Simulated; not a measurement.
**How many bands does the GW gap of Ge4H (hydrogen-terminated (111) film, 8 layers) need?**

How do accuracy and time trade against each other in G0W0 on Ge4H (hydrogen-terminated (111) film, 8 layers)?

Program: an electronic-structure code. Level of theory: G0W0 on PBEsol, plane waves, PAW; PAW set soft_1. Results are calculated unless marked as measured.

## (1) The starting structure

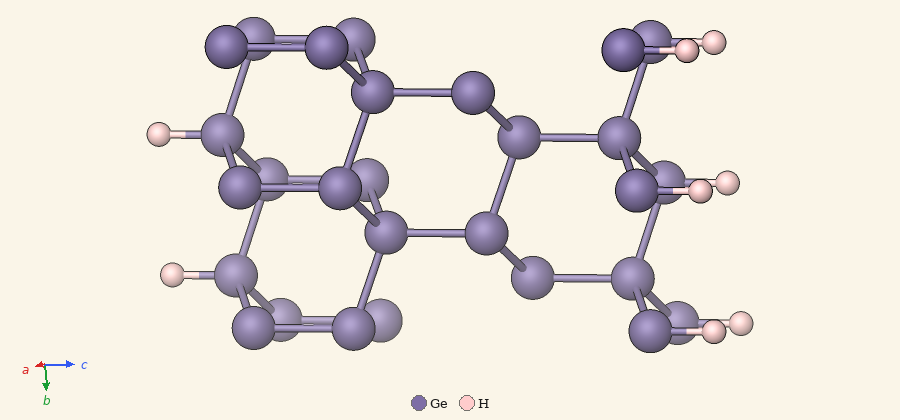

The cell as given, from the side, with the c axis across the page (germanium purple, hydrogen pink). 1×2×1 cells are drawn. Some periodic images of atoms are drawn too.

The cell holds 10 atoms: 8 Ge and 2 H. Cell: a = 4.041 Å, b = 4.041 Å, c = 50.400 Å, α = 90.0°, β = 90.0°, γ = 120.0°. It derives from Ge. Vacuum lies along c.

The structure was relaxed with PBEsol (ions only). The runs that relaxed it are not among those shown. The Coulomb interaction is cut off across the vacuum.

## (2) 424 empty bands, screening to 41 eV

Now the one-shot GW correction: screening in the RPA, then the self-energy of the levels asked for. This step takes PAW set soft_1 files.

input.yaml reads:

```yaml
crystal:
  lattice:
    - [4.0408182696, 0.0, 0.0]
    - [-2.0204091348, 3.4994512736, 0.0]
    - [0.0, 0.0, 50.4]
  atoms:
    - { symbol: Ge, position: [0.3333333333, 0.6666666667, 0.3959602925] }
    - { symbol: Ge, position: [0.0, 0.0, 0.4111748767] }
    - { symbol: Ge, position: [0.0, 0.0, 0.4597187344] }
    - { symbol: Ge, position: [0.6666666667, 0.3333333333, 0.4756680567] }
    - { symbol: Ge, position: [0.6666666667, 0.3333333333, 0.5243319433] }
    - { symbol: Ge, position: [0.3333333333, 0.6666666667, 0.5402812656] }
    - { symbol: Ge, position: [0.3333333333, 0.6666666667, 0.5888251233] }
    - { symbol: Ge, position: [0.0, 0.0, 0.6040397075] }
    - { symbol: H, position: [0.3333333333, 0.6666666667, 0.3651328831] }
    - { symbol: H, position: [0.0, 0.0, 0.6348671169] }
  periodic: [true, true, false]
kpoints:
  mp_grid: { grid: [6, 6, 1] }
hamiltonian:
  xc: pbesol
  pseudopotentials: { kind: paw, paw: { folder: soft_1 }, xc_functional: pbe }
scf:
  occupations: { method: fixed }
gw:
  n_empty_bands: 424
  ecut_chi: 41
  qp_bands: [v3, c3]
  qp_kpoints: band_edges
  screening: { model: contour_deformation }
```

Command:

```
> dft run input.yaml --threads 3 --pin off --max-ram 92160MiB --backend cuda --events-out ev --progress --plain --runs-dir out --devices 1 --max-vram 13GiB
```

Numbers of over 12 decimals in the logs are rounded to 6 here.

The log of the run:

```text
GPUs: using 1 of 1 available (devices: 1).
Engine: dft, x86_64-unknown-linux-gnu
Pseudopotentials: kind: paw
Pseudopotential: Ge, paw, valence charge 14, recommended cutoff 420 eV (normal), soft_1/Ge.paw
Pseudopotential: H, paw, valence charge 1, recommended cutoff 420 eV (normal), soft_1/H.paw
Functional definition: PBEsol
  exchange = pbesol_x
  correlation = pbesol_c
device memory: the entry about to start is reckoned to put 5.4 GiB on a device that reports 33.5 GiB free (of which the cap on the GPU budget leaves the run 13.0 GiB)
GPU FFT provider: cuFFT
GPU libraries: cuBLAS 13.8.2, cuFFT 12.4.0, cuSOLVER 12.3.4
Crystal: 10 atoms, lattice volume = 712.689 Å³
Basis set: ecut = 420 eV, 13969 PW (Γ)
Bands: 69, of which v1, the nominal top of the filled ones, is band 57 counted from 1 (56 counted from 0)
Symmetry: 12 space group operations
Space group: P-3m1 (ITA 164), of the structure as read, at distance tolerance 8.9e-5 Å
k-points: 7 of 36
Non-local potential: Ge, projectors of the file, l = 0: 2, l = 1: 2, l = 2: 3, l = 3: 1
Non-local potential: H, projectors of the file, l = 0: 2, l = 1: 1
PAW form: soft (Blöchl's): semilocal exchange-correlation on the pseudo side does not see the compensation charge
PAW frozen core: Ge, regenerated for the run's functional, and the local potential with it (the file was generated under x = pbe(κ = 0.804, μ = 0.219515), c = pbe(β = 0.066725))
PAW one-centre angular grid: Ge, 590 points (default); XC on 64 Gauss nodes
PAW one-centre angular grid: H, 110 points (default); XC on 64 Gauss nodes
Initial density: superposition of atomic densities (neutral atoms: chi_scale 0, normalization atom)
Initial wavefunctions: pseudopotential atomic-orbital guess
GPU buffer pool allocated for 324000 grid points (all kernels)
GPU transforms: local potential and band sums: pruned to the plane-wave sphere, on 27×27×360
Functional: x = pbesol(κ = 0.804, μ = 0.123457), c = pbesol(β = 0.046)
iter 1 solved again at ethr=2.69e-3 eV; its pass at ethr=3.10e-3 eV (dr2=3.07e0 eV) is discarded
SCF iter   1: F=—  HF=-34059.368274 eV  |F-HF|=—  |Δ(HF+E_count)|=         —  Δρ=2.27e-2  dr2=3.04e0  ethr=2.69e-3  ⟨swp⟩=1.0  Hψ=2229  notcnv=0  defer=58
preconditioner: auto → Resta (q_TF=auto, 2.010 Å⁻¹)  ε∞=1.4  [insulator: Δε(μ)=0.317 eV  Ē_g=22.166 eV  n_scr=122 (ndim 8)  ℏωp=14.9 eV  f_vac=0.696  ε∞_Penn≈1.4  vacuum switching on, ρ_ref=3.6e-2 e/Å³]
SCF iter   2: F=—  HF=-34058.779019 eV  |F-HF|=—  |Δ(HF+E_count)|=   5.89e-1  Δρ=1.05e-2  dr2=6.53e-1  ethr=2.67e-3  ⟨swp⟩=2.1  Hψ=537  notcnv=0  defer=68
SCF iter   3: F=—  HF=-34058.771871 eV  |F-HF|=—  |Δ(HF+E_count)|=   7.15e-3  Δρ=3.25e-3  dr2=9.67e-1  ethr=5.72e-4  ⟨swp⟩=3.7  Hψ=729  notcnv=0  defer=69
SCF iter   4: F=—  HF=-34058.647872 eV  |F-HF|=—  |Δ(HF+E_count)|=   1.24e-1  Δρ=1.24e-3  dr2=1.65e-2  ethr=5.72e-4  ⟨swp⟩=4.3  Hψ=607  notcnv=0  defer=69
SCF iter   5: F=—  HF=-34058.646457 eV  |F-HF|=—  |Δ(HF+E_count)|=   1.41e-3  Δρ=5.29e-4  dr2=1.60e-3  ethr=1.45e-5  ⟨swp⟩=3.9  Hψ=724  notcnv=0  defer=69
SCF iter   6: F=—  HF=-34058.646552 eV  |F-HF|=—  |Δ(HF+E_count)|=   9.53e-5  Δρ=1.93e-4  dr2=1.51e-4  ethr=1.40e-6  ⟨swp⟩=3.0  Hψ=632  notcnv=0  defer=69
SCF iter   7: F=—  HF=-34058.646590 eV  |F-HF|=—  |Δ(HF+E_count)|=   3.77e-5  Δρ=3.29e-5  dr2=7.66e-6  ethr=1.32e-7  ⟨swp⟩=3.0  Hψ=900  notcnv=0  defer=68
SCF iter   8: F=—  HF=-34058.646593 eV  |F-HF|=—  |Δ(HF+E_count)|=   2.81e-6  Δρ=1.18e-5  dr2=9.68e-7  ethr=6.72e-9  ⟨swp⟩=3.7  Hψ=951  notcnv=0  defer=66
SCF iter   9: F=—  HF=-34058.646593 eV  |F-HF|=—  |Δ(HF+E_count)|=   5.59e-7  Δρ=3.56e-6  dr2=1.12e-7  ethr=8.49e-10  ⟨swp⟩=3.7  Hψ=976  notcnv=0  defer=66
SCF iter  10: F=-34058.646593 eV  HF=-34058.646593 eV  |F-HF|=4.29e-9  |Δ(HF+E_count)|=   2.15e-8  Δρ=7.64e-7  dr2=7.95e-9  ethr=8.77e-11  ⟨swp⟩=17.6  Hψ=2282  notcnv=0
SCF 1 converged in 10 iterations: F = -34058.646593 eV  dr2 = 7.95e-9
  greatest PAW one-centre occupation: 0.998 electrons in one spin orbital (limit 2), on the Ge atom at site 7 (counted from 0), in its partial waves of l = 2
device memory: the entry about to start is reckoned to put 6.3 GiB (of the 6.5 GiB reckoned in all, the device holds 0.2 GiB already) on a device that reports 33.2 GiB free (of which the cap on the GPU budget leaves the run 12.8 GiB)
NSCF: frozen V_eff on 7 k-points
the band table was solved once the SCF had ended and its energy, with any forces and stress, was formed, with the checks that follow a solve (2239 applications of the Hamiltonian). They found nothing against the state; the energy, forces and stress were not computed again (output.eigenvalues in the input reference)
device memory: the entry about to start is reckoned to put 7.4 GiB on a device that reports 33.3 GiB free (of which the cap on the GPU budget leaves the run 13.0 GiB)
NSCF: frozen V_eff on 7 k-points
G₀W₀ screening: q 1/7
[... further progress lines ...]
SCF converged after 10 iterations
Free energy (F): -34058.646593 eV
Harris-Foulkes:  -34058.646593 eV  (|F-HF|=4.29e-9)
Internal energy: -34058.646593 eV  (E = F + TS)
E sigma→0 (E₀):  -34058.646593 eV
Fermi energy:    -4.410669 eV
--- Per-component energies (eV) ---
  E_band       = -2642.366865
  E_kinetic    = 766.806672
  E_local      = -706798.211134  (includes V_loc(G=0)·N_el)
  E_nonlocal   = 1758.934210
  E_hartree    = 352255.985326
  E_xc         = -583.805579
  E_vxc        = -540.934890  (∫ρ·V_xc dr)
  E_paw        = -15783.668120  (= ΣΔE_a)
  E_vpaw       = -2340.900758  (= ΣTr[D̂ρ^β])
  E_aug_tail   = -0.001682  (compensation charges beyond the density's cutoff)
  E_ewald      = 334317.970210
  E_core_change = 7.343502  (= ΣΔE_core)
  E_smearing   = -0.000000  (= −TS)
  E_closure    = 0.000000  (closes the sum)
  Σ components = -34058.646593   (vs F -34058.646593, Δ=0.00e0)
--- Band table (eV; the first three rows and the last of 7) ---
  k-point 0: bands = [... 53 lower, -4.8408, -4.8408, -4.4107, -4.4107, -4.1872, -3.9887, -3.7816, -3.5956, ... 8 higher]
  k-point 1: bands = [... 53 lower, -5.8071, -5.3094, -5.2744, -4.8351, -2.8620, -2.7124, -2.6002, -2.5008, ... 8 higher]
  k-point 2: bands = [... 53 lower, -6.5338, -6.0079, -5.8810, -5.5105, -3.3830, -3.2578, -2.9923, -2.6502, ... 8 higher]
  k-point 6: bands = [... 53 lower, -7.7699, -6.7168, -6.7168, -6.6934, -2.2473, -2.1305, -2.1305, -0.7228, ... 8 higher]
  ° read free of the cell's end (the report's vacuum.weakly_bound_levels)
--- G₀W₀: contour deformation, 8 samples at zero and on the imaginary axis and 2 off it, 36 q-points, 424 empty bands' worth ---
  eigenvalues of the whole cell's RPA ε∞ on this k-mesh (on a slab, of 1 + 4πα/V) = 1.2540, 19.4505, 19.4505; static W/v taken at q = 0 is 0.196338
  gw.qp_kpoints: band_edges: 5 of 7 stored k-points solved, in 1 pass; an edge of the gap read off the rows below is read off those points alone
    valence top: of the k-points left out ik 4 came nearest to being solved in a further pass, in band 57 (counted from 1, as in the quasiparticle table): it holds the edge there only if its correction is more favourable than any solved in that band by at least 0.965 eV; those differ by 0.149 eV
    conduction bottom: of the k-points left out ik 5 came nearest to being solved in a further pass, in band 59 (counted from 1, as in the quasiparticle table): it holds the edge there only if its correction is more favourable than any solved in that band by at least 1.661 eV; those differ by 0.464 eV
  `?` marks the rows in doubt; gw_qp.tsv's column doubts and the gw_qp event give each row's grounds
    ik  band        ε_KS         Σx   Σc(E_QP)       V_xc       Z   E_QP_lin       E_QP  E_QP is
     0    55     -4.8408   -15.0994     1.2130   -13.9677  0.6828    -4.7601    -4.7594  root
     0    56     -4.4107   -15.1535     1.0481   -14.2308  0.7044    -4.2868    -4.2853  root
     0    57     -4.4107   -15.1535     1.0481   -14.2308  0.7044    -4.2868    -4.2853  root
     0    58     -4.1872   -10.1690    -3.1248   -13.8212  0.7066    -3.5877    -3.6599  root ?
     0    59     -3.9887   -10.5891    -2.9547   -14.2815  0.6993    -3.3150    -3.2510  root ?
     0    60     -3.7816   -11.4936    -2.8809   -15.2123  0.6965    -3.0325    -2.9439  root
     1    55     -5.3094   -14.9652     1.3649   -13.6501  0.6843    -5.2592    -5.2596  root
     1    56     -5.2744   -14.7820     1.3274   -13.5062  0.6993    -5.2232    -5.2229  root
     1    57     -4.8351   -15.0387     1.1740   -13.9635  0.7011    -4.7373    -4.7363  root
     1    58     -2.8620    -9.9419    -3.3832   -13.8816  0.7037    -2.2128    -2.3055  root ?
     1    59     -2.7124    -9.1258    -3.5201   -13.1047  0.6980    -2.1998    -2.2536  root ?
     1    60     -2.6002    -8.5063    -3.5009   -12.4070  0.6946    -2.1671    -2.2005  root
     2    55     -6.0079   -14.9366     1.6738   -13.2650  0.6839    -6.0057    -6.0057  root
     2    56     -5.8810   -14.8248     1.5655   -13.2748  0.6926    -5.8655    -5.8655  root
     2    57     -5.5105   -14.9941     1.4616   -13.5835  0.6952    -5.4600    -5.4596  root
     2    58     -3.3830    -8.0317    -3.3503   -11.7252  0.7076    -3.0180    -3.0398  root
     2    59     -3.2578    -9.0571    -3.3391   -12.8381  0.7055    -2.7676    -2.8159  root ?
     2    60     -2.9923    -7.9342    -3.4673   -11.7517  0.6920    -2.6358    -2.6422  root
     3    55     -6.2845   -14.9506     1.8012   -13.1347  0.6817    -6.2993    -6.2992  root
     3    56     -6.1542   -14.9123     1.7251   -13.1788  0.6892    -6.1625    -6.1625  root
     3    57     -5.7835   -15.0036     1.5860   -13.4511  0.6938    -5.7504    -5.7500  root
     3    58     -3.4858    -9.6000    -3.2224   -13.3013  0.7062    -2.9441    -3.0069  root ?
     3    59     -3.4790    -7.4382    -3.4584   -11.1707  0.7074    -3.1929    -3.2049  root
     3    60     -3.1146    -7.8461    -3.4725   -11.6616  0.6851    -2.7773    -2.7716  root
     6    55     -6.7168   -14.7291     1.9451   -12.7337  0.6777    -6.7671    -6.7671  root
     6    56     -6.7168   -14.7291     1.9451   -12.7337  0.6777    -6.7671    -6.7671  root
     6    57     -6.6934   -14.6441     1.8773   -12.7433  0.6831    -6.7170    -6.7168  root
     6    58     -2.2473    -7.6028    -3.7132   -11.6805  0.7062    -1.8569    -1.8828  root
     6    59     -2.1305    -7.5605    -3.7263   -11.6545  0.7034    -1.7363    -1.7626  root
     6    60     -2.1305    -7.5605    -3.7263   -11.6545  0.7034    -1.7363    -1.7626  root
```

Elapsed: 64 s, on 1 × NVIDIA H100 80GB HBM3 (shared by 6 runs) with 3 threads of AMD EPYC 7R13 (Zen 3), shared host; peak memory 2.4 GiB; 1.7 min of CPU time.

Numbers from this step:

```yaml
bands_summed: 481
plane_waves_in_the_screening_matrix: 425
q_points_in_the_mesh: 36
g0w0_gap_on_the_mesh: 0.6254 eV
k_of_the_valence_top: 0, 0, 0
k_of_the_conduction_bottom: 0, 0, 0
starting_gap_on_the_mesh: 0.2234 eV
z_at_the_valence_top: 0.7044
z_at_the_conduction_bottom: 0.7066
least_direct_g0w0_gap_on_the_computed_points: 0.6254 eV
```

The gap on the mesh goes from 0.22 eV to 0.63 eV, a correction of +0.40 eV. The program marks an edge row as in doubt. Between the two edge states, bare exchange in place of the xc potential would open the gap by 4.57 eV, and correlation takes back 4.17 eV.

## (3) 1051 empty bands, screening to 75 eV

Another rung: the empty bands reach about as high as the screening cutoff, so the two stay in balance.

input.yaml, as its differences from that of step 2:

```diff
@@ -24,5 +24,6 @@
   occupations: { method: fixed }
+  convergence: { dr2_threshold: 1.0e-10 }
 gw:
-  n_empty_bands: 424
-  ecut_chi: 41
+  n_empty_bands: 1051
+  ecut_chi: 75.0
   qp_bands: [v3, c3]
```

The log of the run:

```text
GPUs: using 1 of 1 available (devices: 1).
[...]
GPU FFT provider: cuFFT
GPU libraries: cuBLAS 13.8.2, cuFFT 12.4.0, cuSOLVER 12.3.4
Crystal: 10 atoms, lattice volume = 712.689 Å³
Basis set: ecut = 420 eV, 13969 PW (Γ)
Bands: 69, of which v1, the nominal top of the filled ones, is band 57 counted from 1 (56 counted from 0)
Symmetry: 12 space group operations
[...]
k-points: 7 of 36
[...]
GPU buffer pool allocated for 324000 grid points (all kernels)
[...]
SCF iter  13: F=-34058.646593 eV  HF=-34058.646593 eV  |F-HF|=2.84e-10  |Δ(HF+E_count)|=  3.42e-10  Δρ=2.02e-8  dr2=9.21e-12  ethr=1.00e-12  ⟨swp⟩=2.4  Hψ=970  notcnv=0
SCF 1 converged in 13 iterations: F = -34058.646593 eV  dr2 = 9.21e-12
[...]
NSCF: frozen V_eff on 7 k-points
[...]
G₀W₀ screening: q 1/7
[... further progress lines ...]
SCF converged after 13 iterations
Free energy (F): -34058.646593 eV
[...]
Internal energy: -34058.646593 eV  (E = F + TS)
E sigma→0 (E₀):  -34058.646593 eV
Fermi energy:    -4.410650 eV
[...]
--- Band table (eV; the first three rows and the last of 7) ---
  k-point 0: bands = [... 53 lower, -4.8407, -4.8407, -4.4107, -4.4107, -4.1872, -3.9887, -3.7816, -3.5956, ... 8 higher]
  k-point 1: bands = [... 53 lower, -5.8071, -5.3094, -5.2744, -4.8350, -2.8620, -2.7124, -2.6002, -2.5008, ... 8 higher]
  k-point 2: bands = [... 53 lower, -6.5337, -6.0079, -5.8810, -5.5105, -3.3830, -3.2577, -2.9923, -2.6502, ... 8 higher]
  k-point 6: bands = [... 53 lower, -7.7699, -6.7168, -6.7168, -6.6934, -2.2473, -2.1304, -2.1304, -0.7228, ... 8 higher]
  ° read free of the cell's end (the report's vacuum.weakly_bound_levels)
[...]
0    55     -4.8407   -15.0994     0.8971   -13.9677  0.6775    -5.0696    -5.0753  root
     0    56     -4.4107   -15.1535     0.7234   -14.2308  0.6997    -4.6160    -4.6100  root
     0    57     -4.4107   -15.1535     0.7234   -14.2308  0.6997    -4.6160    -4.6100  root
     0    58     -4.1872   -10.1690    -3.3286   -13.8212  0.7038    -3.8465    -3.8637  root
     0    59     -3.9887   -10.5891    -3.3243   -14.2815  0.6965    -3.5916    -3.6206  root
     0    60     -3.7816   -11.4936    -3.3097   -15.2123  0.6929    -3.3501    -3.3726  root
     1    55     -5.3094   -14.9652     1.0578   -13.6501  0.6781    -5.5570    -5.5667  root
     1    56     -5.2744   -14.7820     1.0411   -13.5062  0.6948    -5.5172    -5.5092  root
[...]
6    57     -6.6934   -14.6441     1.6264   -12.7433  0.6801    -6.9792    -6.9677  root
     6    58     -2.2473    -7.6028    -3.8815   -11.6805  0.7043    -2.0452    -2.0511  root
     6    59     -2.1304    -7.5605    -3.8924   -11.6545  0.7010    -1.9229    -1.9288  root
     6    60     -2.1304    -7.5605    -3.8924   -11.6545  0.7010    -1.9229    -1.9288  root
```

The job ended after 88 s (1 × NVIDIA H100 80GB HBM3 (shared by 6 runs) with 3 threads; peak memory 4.7 GiB; 2.4 min of CPU time).

This step gave:

| Quantity | Value |
| --- | --- |
| bands summed | 1108 |
| plane waves in the screening matrix | 1013 |
| q-points in the mesh | 36 |
| G0W0 gap on the mesh | 0.7464 eV |
| k of the valence top | 0, 0, 0 |
| k of the conduction bottom | 0, 0, 0 |
| starting gap on the mesh | 0.2234 eV |
| Z at the valence top | 0.6997 |
| Z at the conduction bottom | 0.7038 |
| least direct G0W0 gap on the computed points | 0.7464 eV |

Against the run with 6×6×1 mesh, 424 empty bands, screening to 41 eV, PAW set soft_1 files, the gap moves by +0.12 eV.

## (4) Convergence and cost

Times are wall times on 1 × NVIDIA H100 80GB HBM3 (shared by 6 runs) with 3 threads of AMD EPYC 7R13 (Zen 3), shared host, good to a factor of about two.

| mesh | files | frequency | bands summed | cutoff (eV) | start (eV) | G0W0 (eV) | time | host memory (GiB) |
| --- | --- | --- | --- | --- | --- | --- | --- | --- |
| 6×6×1 | PAW set soft_1 | contour deformation | 481 | 41 | 0.223 | 0.625 | 64 s | 2.4 |
| 6×6×1 | PAW set soft_1 | contour deformation | 1108 | 75 | 0.223 | 0.746 | 88 s | 4.7 |

How the two edges are built up, in eV (the quasiparticle level is the starting level plus Σx plus Σc less Vxc):

| run | edge | start | Σx | Σc | Vxc | Z | QP |
| --- | --- | --- | --- | --- | --- | --- | --- |
| 481 bands | valence top | -4.41 | -15.15 | 1.05 | -14.23 | 0.70 | -4.29 |
| 481 bands | conduction bottom | -4.19 | -10.17 | -3.12 | -13.82 | 0.71 | -3.66 |
| 1108 bands | valence top | -4.41 | -15.15 | 0.72 | -14.23 | 0.70 | -4.61 |
| 1108 bands | conduction bottom | -4.19 | -10.17 | -3.33 | -13.82 | 0.70 | -3.86 |

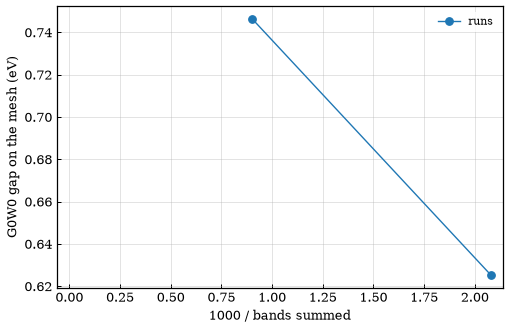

The gap against one over the number of bands.

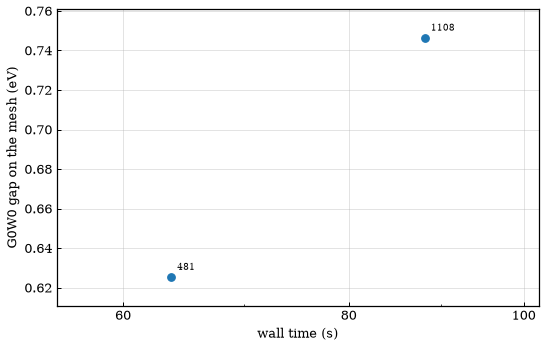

Result against wall time.

## (5) What came out

```yaml
481_bands_41_ev: 0.625 eV
1108_bands_75_ev: 0.746 eV
mesh_and_start: 6×6×1, PBEsol
```

**Reading.** From 481 to 1108 bands the gap moves by +0.12 eV. Σc changes by −0.32 eV at the valence top and −0.20 eV at the conduction bottom, so the levels themselves move more than the gap between them. In a film the band edges may be surface states, so its gap need not approach the bulk's. At these cutoffs the gaps of films stand short of the band limit, often by tenths of an eV, while the trend with thickness is less touched. The mesh in the plane is coarse for a sheet; gap and any exciton binding can still move on denser ones. The many-body steps are scalar-relativistic: spin-orbit coupling is not in them.

[Paths, hosts, dates, memory and timing lines, banners, echoed tables and standing remarks are left out of the program output.]

[Logs are printed without paths, hosts, clocks, repeated set-up lines and the standing remarks that a program may print on its own settings, such as how far it seeks lower states.]

[Runs of the session that timed out or met a known fault of the program may be left out.]

[Cells called generated may have been cut or substituted from an entry of the Crystallography Open Database or the Materials Project.]

[Hosts, paths, dates, database ids (printed as entryN), source tags and the programs' standing remarks are cut or masked in the printed files.]
